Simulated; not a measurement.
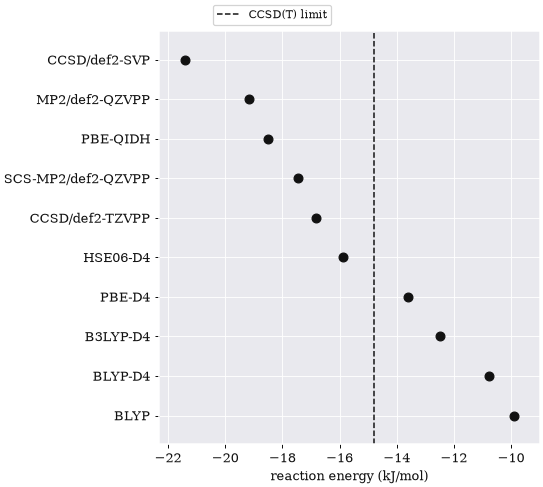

Electronic reaction energy of C₂H₇AlO₂ (CO[CH2][AlH][OH]) + C₃H₇F (CC(C)F) → C₃H₉AlO (C[CH](C)[AlH][OH]) + C₂H₅FO (COCF) (SMILES in brackets) at several levels (functionals in def2-TZVPP unless a basis is named), isolated molecules at PBE0-D4 triple-zeta geometries, minima by their frequencies, no zero-point or thermal terms. The line is frozen-core CCSD(T) at the basis limit (MP2 extrapolated from triple and quadruple zeta, plus CCSD(T) less MP2 in a smaller set). PBE-QIDH holds a correlation term that converges slowly with the basis, so part of the distance to the limit is basis error. No dispersion term is added to PBE-QIDH and BLYP. The distance of CCSD/def2-SVP, MP2/def2-QZVPP, SCS-MP2/def2-QZVPP and CCSD/def2-TZVPP to the limit includes basis error.

**What do zero-point energy and temperature add?**

Zero-point change 2.0 kJ/mol; at 298.15 K and 1 bar the CCSD(T) limit plus thermal terms gives an enthalpy of reaction of −12.1 and a free energy of −15.2 kJ/mol (harmonic PBE0-D4 modes, ideal gas).

**Give the values.**

```tsv
level	kJ/mol	less CCSD(T) limit
CCSD/def2-SVP	−21.4	−6.6
MP2/def2-QZVPP	−19.2	−4.4
PBE-QIDH	−18.5	−3.7
SCS-MP2/def2-QZVPP	−17.5	−2.6
CCSD/def2-TZVPP	−16.8	−2.0
HSE06-D4	−15.9	−1.1
PBE-D4	−13.6	1.2
B3LYP-D4	−12.5	2.3
BLYP-D4	−10.8	4.0
BLYP	−9.9	4.9
CCSD(T) limit	−14.8	0.0
```

Caveats: one conformer of each flexible molecule.
